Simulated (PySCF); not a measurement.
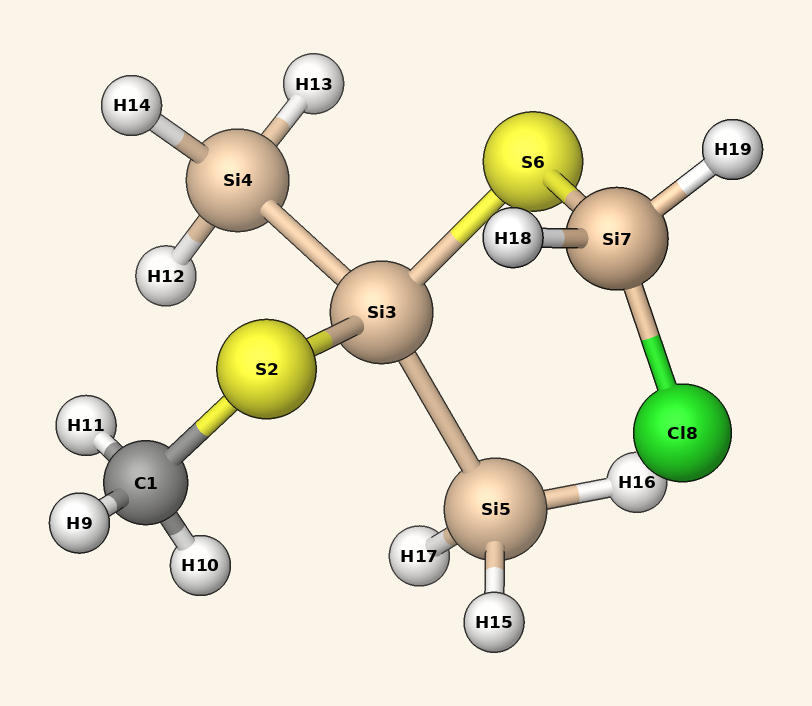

Computed geometry: GFN2-xTB optimisation. No frequency run is at hand to confirm it as a minimum. Electric field gradients from the ground-state density, PBE0/pcSseg-1 (PySCF 2.14.0), non-relativistic apart from any core potentials.

Give the largest field-gradient component, the quadrupole coupling constant and the asymmetry for 33S at S2 (Q = −67.81 mb), 33S at S6 (Q = −67.81 mb), 35Cl at Cl8 (Q = −81.7 mb), 2H at H9 (Q = 2.86 mb), 2H at H10 (Q = 2.86 mb), 2H at H11 (Q = 2.86 mb), 2H at H12 (Q = 2.86 mb).

| atom | V_zz (a.u.) | e²qQ/h (MHz) | η |
| --- | --- | --- | --- |
| S2 | −2.509 | 40.0 | 0.67 |
| S6 | −1.639 | 26.1 | 0.77 |
| Cl8 | 2.111 | −40.5 | 0.14 |
| H9 | 0.317 | 0.213 | 0.04 |
| H10 | 0.313 | 0.210 | 0.04 |
| H11 | 0.313 | 0.210 | 0.04 |
| H12 | 0.159 | 0.107 | 0.01 |

The geometry is semi-empirical. Around Si such bond lengths and angles can be off by a tenth of an ångström or more and by several degrees, and values that hang on the shape move with them.

The PBE0/pcSseg-1 NMR shielding run behind this (19 atoms in its input) took 1.9 min of wall time on one thread of Arm Neoverse N1, with a peak memory of 1.1 GiB. The host was shared, so the time is rough.
